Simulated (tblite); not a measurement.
Ge28H44: geometry relaxation

The run: geometry relaxation of Ge28H44. Method and program: GFN1-xTB geometry optimisation, gas phase (tblite 0.8.0).

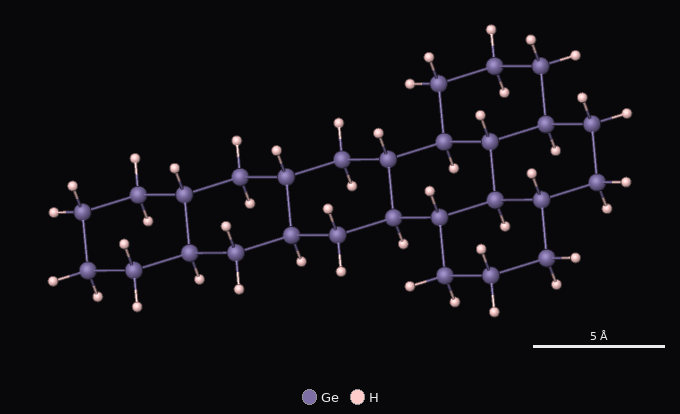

Figure 1. The input geometry (ball-and-stick view, seen at a tilt). Sticks mark near contacts.

Input:
```
{"job": {"kind": "relax", "xc": "GFN1-xTB", "basis": "xTB"}, "charge": 0, "multiplicity": 1}
Ge     7.441800    -1.304400    -0.401600
Ge     5.428300    -0.142100     0.393100
Ge     3.431200    -1.304900    -0.399000
Ge     3.425300    -3.613900     0.393800
Ge     5.430500    -4.777300    -0.396600
Ge     7.433600    -3.618800     0.397400
Ge    -2.590300     9.119800    -0.403300
Ge    -4.592400    10.278700     0.401500
Ge    -6.598600     9.116000    -0.400400
Ge    -6.604100     6.801600     0.401600
Ge    -4.597900     5.643300    -0.402100
Ge    -2.592900     6.800400     0.400000
Ge     1.417100    -4.775400    -0.395000
Ge     1.422700    -7.092500     0.397300
Ge     3.423800    -8.244600    -0.399800
Ge     5.429600    -7.091300     0.406300
Ge     1.420900    -0.142800     0.400900
Ge    -0.586000    -1.306000    -0.401000
Ge    -0.585500    -3.616500     0.402500
Ge    -2.587600    -4.775200    -0.397300
Ge    -2.592700    -7.088100     0.401500
Ge    -0.585800    -8.248200    -0.400200
Ge    -0.581500     5.649100    -0.393400
Ge    -4.600000     3.324500     0.398500
Ge    -2.589900     2.173600    -0.399100
Ge    -0.591000     3.327900     0.402500
Ge     1.421200     2.173300    -0.400700
Ge    -2.591000    -0.144100     0.401200
H      7.437500    -1.302200    -1.932000
H      8.688200    -0.580400     0.110200
H      5.435100    -0.144100     1.928900
H      5.429600     1.300200    -0.106600
H      3.425000    -1.302500    -1.931900
H      3.428100    -3.619600     1.933700
H      5.432700    -4.774300    -1.933300
H      7.437400    -3.616100     1.927100
H      8.686300    -4.340000    -0.110900
H     -2.589500     9.120600    -1.932600
H     -1.339100     9.836000     0.106700
H     -4.600600    10.279400     1.931200
H     -4.595900    11.717300    -0.103000
H     -6.595400     9.112500    -1.926300
H     -7.846600     9.840900     0.103200
H     -6.598700     6.801900     1.928200
H     -7.855200     6.082300    -0.104400
H     -4.597700     5.646100    -1.933400
H     -2.588000     6.802500     1.929400
H      1.420200    -4.773500    -1.927700
H      1.422100    -7.091500     1.930200
H      3.427900    -8.249000    -1.928000
H      3.425100    -9.700600     0.109900
H      5.438100    -7.090600     1.929700
H      6.681300    -7.814100    -0.106700
H      1.417100    -0.146300     1.927000
H     -0.584200    -1.303500    -1.928500
H     -0.585400    -3.615300     1.930600
H     -2.583800    -4.781800    -1.931900
H     -3.837900    -4.046700     0.106100
H     -2.590300    -7.092600     1.934000
H     -3.841500    -7.811700    -0.107800
H     -0.588700    -8.248800    -1.928500
H     -0.581000    -9.693600     0.104900
H     -0.583200     5.645200    -1.929200
H      0.665100     6.369800     0.107900
H     -4.590100     3.332100     1.932000
H     -5.851000     2.608800    -0.105500
H     -2.588000     2.174100    -1.931200
H     -0.582400     3.327100     1.935900
H      1.416500     2.165700    -1.935000
H      2.668000     2.889400     0.112700
H     -2.591400    -0.148700     1.933300
H     -3.842400    -0.870200    -0.104200
```

The first line tells a small driver script what to run in tblite; the rest is the geometry in Å.

Hardware: 8 CPU threads, shared host.

Launch command:
```bash
OMP_NUM_THREADS=8 python <driver script> task.json out
```

The program's output:
```
step      E/eV     max force
  0   -1926.71621    0.880
  1   -1927.05127    0.684
  2   -1928.02390    0.596
  3   -1928.15196    0.467
  4   -1928.34910    0.225
  5   -1928.36145    0.167
  6   -1928.38535    0.127
  7   -1928.38927    0.116
  8   -1928.39523    0.108
  9   -1928.39891    0.080
 10   -1928.40261    0.097
 11   -1928.40630    0.103
 12   -1928.41089    0.120
 13   -1928.41563    0.127
 14   -1928.42026    0.090
 15   -1928.42407    0.066
 16   -1928.42670    0.057
 17   -1928.42864    0.066
 18   -1928.43085    0.065
 19   -1928.43394    0.078
 20   -1928.43777    0.091
 21   -1928.44134    0.085
 22   -1928.44396    0.058
 23   -1928.44619    0.072
 24   -1928.44902    0.104
 25   -1928.45281    0.123
 26   -1928.45688    0.110
 27   -1928.46034    0.096
 28   -1928.46313    0.083
 29   -1928.46554    0.075
 30   -1928.46775    0.083
 31   -1928.46963    0.068
 32   -1928.47115    0.054
 33   -1928.47244    0.049
 34   -1928.47352    0.046
 35   -1928.47436    0.043
 36   -1928.47503    0.036
 37   -1928.47566    0.038
 38   -1928.47633    0.038
 39   -1928.47710    0.053
 40   -1928.47799    0.054
 41   -1928.47892    0.051
 42   -1928.47980    0.043
 43   -1928.48047    0.030
 44   -1928.48091    0.027
 45   -1928.48123    0.021
 46   -1928.48150    0.025
 47   -1928.48183    0.029
 48   -1928.48230    0.036
 49   -1928.48301    0.045
 50   -1928.48389    0.049
 51   -1928.48476    0.039
 52   -1928.48544    0.034
 53   -1928.48604    0.034
 54   -1928.48668    0.042
 55   -1928.48743    0.055
 56   -1928.48819    0.050
 57   -1928.48885    0.035
 58   -1928.48939    0.030
 59   -1928.48983    0.031
 60   -1928.49026    0.040
 61   -1928.49072    0.037
 62   -1928.49115    0.027
 63   -1928.49150    0.022
 64   -1928.49177    0.023
 65   -1928.49202    0.030
 66   -1928.49230    0.029
 67   -1928.49259    0.029
 68   -1928.49284    0.024
 69   -1928.49303    0.023
 70   -1928.49324    0.032
 71   -1928.49353    0.039
 72   -1928.49386    0.036
 73   -1928.49415    0.027
 74   -1928.49433    0.017
```

Trajectory as extended XYZ (Å, eV, eV/Å), 3 of the 24 frames kept, from step=0 to step=74:
```
72
Properties=species:S:1:pos:R:3:forces:R:3 step=0 energy=-1926.71621
Ge    7.4418   -1.3044   -0.4016   -0.4490  -0.2150   0.6250
Ge    5.4283   -0.1421    0.3931    0.3640  -0.5270  -0.5060
Ge    3.4312   -1.3049   -0.3990    0.0690   0.2410   0.6730
Ge    3.4253   -3.6139    0.3938   -0.0120  -0.0770  -0.5900
Ge    5.4305   -4.7773   -0.3966    0.3410  -0.2290   0.5910
Ge    7.4336   -3.6188    0.3974   -0.2350   0.4820  -0.6050
Ge   -2.5903    9.1198   -0.4033   -0.5790  -0.0250   0.6390
Ge   -4.5924   10.2787    0.4015   -0.0450  -0.5580  -0.6050
Ge   -6.5986    9.1160   -0.4004    0.4590  -0.2220   0.6640
Ge   -6.6041    6.8016    0.4016    0.3060   0.5060  -0.6530
Ge   -4.5979    5.6433   -0.4021   -0.4000  -0.2190   0.6700
Ge   -2.5929    6.8004    0.4000    0.3810   0.2680  -0.6880
Ge    1.4171   -4.7754   -0.3950    0.0470   0.0090   0.6850
Ge    1.4227   -7.0925    0.3973   -0.0240  -0.4050  -0.6320
Ge    3.4238   -8.2446   -0.3998    0.3160   0.2770   0.6900
Ge    5.4296   -7.0913    0.4063   -0.4750  -0.0430  -0.7300
Ge    1.4209   -0.1428    0.4009    0.1180   0.2260  -0.8010
Ge   -0.5860   -1.3060   -0.4010   -0.2620   0.0760   0.7740
Ge   -0.5855   -3.6165    0.4025   -0.2290  -0.0470  -0.7390
Ge   -2.5876   -4.7752   -0.3973    0.2460  -0.4580   0.5510
Ge   -2.5927   -7.0881    0.4015    0.4230   0.1810  -0.5950
Ge   -0.5858   -8.2482   -0.4002   -0.2880   0.4840   0.6360
Ge   -0.5815    5.6491   -0.3934   -0.4880  -0.2760   0.5390
Ge   -4.6000    3.3245    0.3985    0.4450   0.3100  -0.5900
Ge   -2.5899    2.1736   -0.3991   -0.4030  -0.2480   0.6640
Ge   -0.5910    3.3279    0.4025    0.4410   0.2410  -0.6610
Ge    1.4212    2.1733   -0.4007   -0.4620  -0.2820   0.5900
Ge   -2.5910   -0.1441    0.4012    0.4010   0.1920  -0.6210
H     7.4375   -1.3022   -1.9320    0.1610   0.0950   0.3950
H     8.6882   -0.5804    0.1102   -0.1920  -0.1020  -0.3550
H     5.4351   -0.1441    1.9289   -0.0600   0.1830  -0.4830
H     5.4296    1.3002   -0.1066   -0.0110  -0.2000   0.3240
H     3.4250   -1.3025   -1.9319   -0.0290  -0.0360   0.3480
H     3.4281   -3.6196    1.9337   -0.0300   0.0130  -0.4420
H     5.4327   -4.7743   -1.9333   -0.0530   0.0210   0.3690
H     7.4374   -3.6161    1.9271    0.1440  -0.1320  -0.4030
H     8.6863   -4.3400   -0.1109   -0.2410   0.1200   0.3680
H    -2.5895    9.1206   -1.9326    0.1880   0.0610   0.3980
H    -1.3391    9.8360    0.1067   -0.1800  -0.1300  -0.3600
H    -4.6006   10.2794    1.9312    0.0260   0.1870  -0.3860
H    -4.5959   11.7173   -0.1030   -0.0170  -0.1610   0.3310
H    -6.5954    9.1125   -1.9263   -0.1780   0.0860   0.3340
H    -7.8466    9.8409    0.1032    0.1870  -0.0920  -0.3520
H    -6.5987    6.8019    1.9282   -0.1510  -0.1380  -0.3610
H    -7.8552    6.0823   -0.1044    0.2110   0.0910   0.3590
H    -4.5977    5.6461   -1.9334    0.0410  -0.0040   0.3100
H    -2.5880    6.8025    1.9294   -0.0240  -0.0350  -0.2860
H     1.4202   -4.7735   -1.9277    0.0050   0.0250   0.3600
H     1.4221   -7.0915    1.9302    0.0040   0.0580  -0.3270
H     3.4279   -8.2490   -1.9280   -0.0290  -0.1720   0.3870
H     3.4251   -9.7006    0.1099   -0.0300   0.3620  -0.3990
H     5.4381   -7.0906    1.9297    0.1610  -0.0640  -0.3330
H     6.6813   -7.8141   -0.1067   -0.2160   0.1570   0.3700
H     1.4171   -0.1463    1.9270   -0.0050  -0.0200  -0.2700
H    -0.5842   -1.3035   -1.9285    0.0200  -0.0100   0.2900
H    -0.5854   -3.6153    1.9306    0.0450   0.0140  -0.2940
H    -2.5838   -4.7818   -1.9319   -0.1380   0.1420   0.4730
H    -3.8379   -4.0467    0.1061    0.2250  -0.1320  -0.3560
H    -2.5903   -7.0926    1.9340   -0.1610  -0.0780  -0.4220
H    -3.8415   -7.8117   -0.1078    0.1890   0.1260   0.3520
H    -0.5887   -8.2488   -1.9285    0.0450  -0.1890   0.3830
H    -0.5810   -9.6936    0.1049    0.0080   0.2610  -0.3600
H    -0.5832    5.6452   -1.9292    0.1560   0.0860   0.4920
H     0.6651    6.3698    0.1079   -0.1570  -0.1060  -0.3340
H    -4.5901    3.3321    1.9320   -0.1640  -0.0980  -0.4690
H    -5.8510    2.6088   -0.1055    0.1920   0.0890   0.3550
H    -2.5880    2.1741   -1.9312    0.0290   0.0040   0.3320
H    -0.5824    3.3271    1.9359   -0.0260  -0.0230  -0.3440
H     1.4165    2.1657   -1.9350    0.1640   0.0900   0.4940
H     2.6680    2.8894    0.1127   -0.1850  -0.0810  -0.3510
H    -2.5914   -0.1487    1.9333   -0.1410  -0.0850  -0.4630
H    -3.8424   -0.8702   -0.1042    0.2200   0.1550   0.3520
72
Properties=species:S:1:pos:R:3:forces:R:3 step=30 energy=-1928.46775
Ge    7.4947   -1.2900   -0.3334   -0.0090  -0.0010  -0.0050
Ge    5.5102   -0.1780    0.3300    0.0250   0.0040  -0.0030
Ge    3.4868   -1.3058   -0.2843    0.0520  -0.0500  -0.0320
Ge    3.4789   -3.6682    0.2736    0.0400  -0.0050  -0.0050
Ge    5.5432   -4.8402   -0.2816   -0.0160   0.0060  -0.0070
Ge    7.4861   -3.5673    0.3251    0.0080   0.0040   0.0030
Ge   -2.6771    9.1978   -0.3482   -0.0200   0.0200   0.0170
Ge   -4.6508   10.3344    0.3273    0.0210   0.0000  -0.0110
Ge   -6.6235    9.1962   -0.3258   -0.0050  -0.0200   0.0110
Ge   -6.6276    6.9184    0.3476   -0.0060   0.0210  -0.0100
Ge   -4.6624    5.6927   -0.2712    0.0390  -0.0060   0.0160
Ge   -2.6004    6.8832    0.2700   -0.0080  -0.0430  -0.0080
Ge    1.4364   -4.8463   -0.2709   -0.0020  -0.0480  -0.0210
Ge    1.4201   -7.2208    0.2819    0.0050   0.0210   0.0250
Ge    3.4740   -8.2922   -0.3367    0.0130   0.0140   0.0120
Ge    5.4452   -7.1544    0.3377   -0.0130  -0.0090   0.0040
Ge    1.4515   -0.1557    0.2776   -0.0410   0.0510   0.0500
Ge   -0.5893   -1.3329   -0.2775   -0.0210   0.0400  -0.0410
Ge   -0.6124   -3.6725    0.2844    0.0110  -0.0470   0.0450
Ge   -2.6006   -4.8602   -0.3307   -0.0200  -0.0260   0.0030
Ge   -2.6296   -7.1348    0.3338    0.0020   0.0050   0.0080
Ge   -0.6536   -8.2655   -0.3269   -0.0070   0.0020   0.0020
Ge   -0.6397    5.6551   -0.3534   -0.0330   0.0390   0.0110
Ge   -4.5772    3.3825    0.3566   -0.0120   0.0430  -0.0130
Ge   -2.6158    2.1723   -0.2733   -0.0160   0.0300   0.0080
Ge   -0.5734    3.3518    0.2758   -0.0190   0.0240  -0.0160
Ge    1.3877    2.1493   -0.3502    0.0160  -0.0240   0.0040
Ge   -2.5535   -0.1274    0.3526    0.0090  -0.0190  -0.0080
H     7.5609   -1.2283   -1.8402    0.0070  -0.0040  -0.0150
H     8.7569   -0.5637    0.0658   -0.0390  -0.0240   0.0150
H     5.5051   -0.0202    1.8300   -0.0030   0.0030   0.0170
H     5.4911    1.2626   -0.1184   -0.0180   0.0050  -0.0170
H     3.4998   -1.2872   -1.8062   -0.0030  -0.0170   0.0160
H     3.4701   -3.6473    1.7962   -0.0080  -0.0110  -0.0150
H     5.5275   -4.8435   -1.8040    0.0000   0.0000   0.0180
H     7.5782   -3.6143    1.8323    0.0080  -0.0100   0.0130
H     8.7583   -4.2797   -0.0629   -0.0090  -0.0230  -0.0080
H    -2.5438    9.2596   -1.8523    0.0040   0.0120   0.0150
H    -1.4233    9.9136    0.0924    0.0100   0.0020  -0.0070
H    -4.6178   10.4110    1.8364   -0.0050   0.0170  -0.0070
H    -4.6562   11.7924   -0.0611    0.0150  -0.0170   0.0030
H    -6.7013    9.2044   -1.8348   -0.0150   0.0170   0.0010
H    -7.8839    9.9302    0.0591    0.0030  -0.0200  -0.0030
H    -6.7454    6.8365    1.8522   -0.0150  -0.0010  -0.0160
H    -7.8738    6.1881   -0.0910   -0.0050  -0.0030   0.0090
H    -4.6699    5.6503   -1.7946   -0.0020   0.0110   0.0450
H    -2.5621    6.8657    1.7941   -0.0090   0.0110  -0.0520
H     1.4256   -4.8284   -1.7952    0.0120   0.0030   0.0360
H     1.4301   -7.2089    1.8056   -0.0020  -0.0020  -0.0350
H     3.4862   -8.3983   -1.8420    0.0010  -0.0030  -0.0230
H     3.5039   -9.7491    0.0593   -0.0100   0.0190   0.0140
H     5.5298   -7.2204    1.8442    0.0010   0.0020   0.0050
H     6.6934   -7.9083   -0.0564   -0.0170   0.0200  -0.0150
H     1.4368   -0.1089    1.7988    0.0070  -0.0150  -0.0250
H    -0.6238   -1.2997   -1.7983    0.0080  -0.0090   0.0190
H    -0.6346   -3.6747    1.8069    0.0150  -0.0050  -0.0250
H    -2.7304   -4.7792   -1.8312   -0.0030   0.0050  -0.0170
H    -3.8410   -4.1246    0.1137    0.0080   0.0190   0.0160
H    -2.7158   -7.1616    1.8409    0.0020  -0.0080   0.0100
H    -3.8886   -7.8677   -0.0644    0.0430   0.0260  -0.0150
H    -0.6590   -8.3677   -1.8339    0.0050  -0.0110  -0.0170
H    -0.6723   -9.7230    0.0600    0.0240  -0.0130   0.0100
H    -0.4894    5.7225   -1.8551    0.0000   0.0070   0.0070
H     0.6161    6.3677    0.0914   -0.0010   0.0020  -0.0020
H    -4.7093    3.2876    1.8583   -0.0080   0.0050  -0.0070
H    -5.8220    2.6506   -0.0872   -0.0040  -0.0010   0.0020
H    -2.6382    2.1491   -1.7927    0.0030   0.0030   0.0050
H    -0.5451    3.3568    1.7946   -0.0020   0.0010   0.0040
H     1.5438    2.2341   -1.8468   -0.0020  -0.0010  -0.0320
H     2.6290    2.8766    0.1061    0.0200   0.0010   0.0240
H    -2.7072   -0.2224    1.8485    0.0040   0.0020   0.0350
H    -3.8039   -0.8369   -0.1057   -0.0140  -0.0210  -0.0270
72
Properties=species:S:1:pos:R:3:forces:R:3 step=74 energy=-1928.49433
Ge    7.5025   -1.3489   -0.2976    0.0080   0.0030   0.0050
Ge    5.5035   -0.2055    0.2630    0.0030   0.0000   0.0000
Ge    3.4723   -1.3502   -0.2854    0.0030  -0.0020  -0.0040
Ge    3.4852   -3.7019    0.3100   -0.0020   0.0060  -0.0030
Ge    5.5483   -4.8674   -0.2398   -0.0040   0.0100  -0.0060
Ge    7.5184   -3.6311    0.3408   -0.0020  -0.0060   0.0010
Ge   -2.6956    9.2599   -0.3336   -0.0010   0.0060   0.0020
Ge   -4.6796   10.4004    0.2997   -0.0040   0.0040  -0.0010
Ge   -6.6664    9.2533   -0.3010   -0.0040   0.0060   0.0020
Ge   -6.6709    6.9650    0.3347   -0.0060   0.0080  -0.0040
Ge   -4.6902    5.7379   -0.2401   -0.0050  -0.0120   0.0000
Ge   -2.6233    6.9311    0.2423    0.0120   0.0000   0.0000
Ge    1.4638   -4.8687   -0.3087   -0.0020   0.0000   0.0010
Ge    1.4420   -7.2386    0.2409   -0.0080   0.0120   0.0040
Ge    3.4958   -8.3286   -0.3299   -0.0040  -0.0070   0.0040
Ge    5.4656   -7.1912    0.3310    0.0080   0.0020  -0.0020
Ge    1.4489   -0.1551    0.2790    0.0050  -0.0120   0.0040
Ge   -0.5907   -1.3328   -0.2777    0.0080  -0.0090  -0.0050
Ge   -0.5669   -3.6830    0.2857   -0.0020   0.0000   0.0040
Ge   -2.5737   -4.8693   -0.2641   -0.0010  -0.0020   0.0000
Ge   -2.5823   -7.1720    0.2974   -0.0050  -0.0050  -0.0060
Ge   -0.6134   -8.3263   -0.3408    0.0030  -0.0010  -0.0020
Ge   -0.6625    5.7014   -0.3781   -0.0010  -0.0030   0.0080
Ge   -4.6054    3.4250    0.3805    0.0010  -0.0010  -0.0070
Ge   -2.6416    2.1982   -0.2384   -0.0130   0.0030  -0.0010
Ge   -0.5828    3.3870    0.2395    0.0070   0.0110   0.0020
Ge    1.3929    2.1579   -0.3278   -0.0100   0.0110   0.0080
Ge   -2.5655   -0.1270    0.3293   -0.0020   0.0100  -0.0090
H     7.6604   -1.2876   -1.7984    0.0030   0.0010   0.0020
H     8.7323   -0.6196    0.1838   -0.0040   0.0010  -0.0010
H     5.4815    0.0550    1.7497    0.0050   0.0100  -0.0040
H     5.4914    1.1995   -0.2908   -0.0010  -0.0040  -0.0020
H     3.4596   -1.3898   -1.8061    0.0020   0.0040   0.0010
H     3.4327   -3.6960    1.8297    0.0040   0.0020  -0.0060
H     5.5202   -4.8516   -1.7618    0.0040  -0.0020  -0.0010
H     7.6900   -3.7322    1.8374    0.0040   0.0040   0.0010
H     8.7550   -4.3474   -0.1463   -0.0080   0.0000  -0.0010
H    -2.5175    9.3783   -1.8287    0.0000  -0.0060  -0.0050
H    -1.4549    9.9649    0.1608    0.0020  -0.0030   0.0050
H    -4.6535   10.5634    1.8015    0.0010   0.0000  -0.0020
H    -4.6760   11.8360   -0.1653    0.0060  -0.0100  -0.0030
H    -6.8217    9.3130   -1.8029    0.0010  -0.0030   0.0050
H    -7.9112    9.9688    0.1645    0.0080  -0.0120   0.0030
H    -6.8631    6.8711    1.8297    0.0060  -0.0010   0.0040
H    -7.9019    6.2435   -0.1596    0.0010  -0.0050  -0.0060
H    -4.7187    5.6834   -1.7612    0.0030   0.0000   0.0010
H    -2.5638    6.9289    1.7636    0.0000  -0.0030  -0.0040
H     1.4858   -4.8209   -1.8284   -0.0040  -0.0020   0.0070
H     1.4405   -7.2061    1.7628    0.0020  -0.0050   0.0020
H     3.5243   -8.5025   -1.8288    0.0020  -0.0030  -0.0070
H     3.5010   -9.7630    0.1397   -0.0050  -0.0030   0.0030
H     5.6014   -7.3023    1.8301    0.0020  -0.0040   0.0060
H     6.7055   -7.9130   -0.1381    0.0050   0.0030  -0.0020
H     1.4447   -0.1315    1.7987    0.0010   0.0050   0.0030
H    -0.6088   -1.3161   -1.7975   -0.0050   0.0010  -0.0020
H    -0.5264   -3.6920    1.8064   -0.0050   0.0000  -0.0010
H    -2.7867   -4.7197   -1.7509   -0.0100   0.0000   0.0030
H    -3.7850   -4.1558    0.2879    0.0050  -0.0020   0.0030
H    -2.7146   -7.2769    1.7983   -0.0030  -0.0030  -0.0030
H    -3.8285   -7.8727   -0.1843    0.0000   0.0040   0.0020
H    -0.6121   -8.5238   -1.8378   -0.0050  -0.0030   0.0000
H    -0.6120   -9.7558    0.1453    0.0040   0.0090   0.0000
H    -0.4666    5.8116   -1.8711   -0.0090  -0.0060   0.0040
H     0.5775    6.4078    0.1193    0.0040   0.0020   0.0020
H    -4.7989    3.3113    1.8735    0.0110   0.0030  -0.0030
H    -5.8372    2.7040   -0.1162   -0.0040  -0.0020  -0.0030
H    -2.6983    2.1801   -1.7586    0.0020   0.0010   0.0000
H    -0.5392    3.4265    1.7599   -0.0010  -0.0020   0.0000
H     1.6243    2.2581   -1.8151    0.0020   0.0030  -0.0030
H     2.6120    2.8719    0.2073    0.0110   0.0040   0.0020
H    -2.7671   -0.2781    1.8165   -0.0060   0.0010   0.0030
H    -3.7929   -0.8261   -0.2064   -0.0090  -0.0070  -0.0010
```

Key numbers:

| quantity | value |
| --- | --- |
| outcome | converged |
| total energy | −1928.4943 eV |
| HOMO | −11.44 eV |
| LUMO | −8.85 eV |
| point group | C2 |
| dipole moment | 0.33 D |
| wall time | 50 s (CPU time 60 s) |
| peak memory | 0.14 GiB |

Hardware used: 8 threads of Intel Xeon Platinum 8488C. The machine was shared with other jobs.
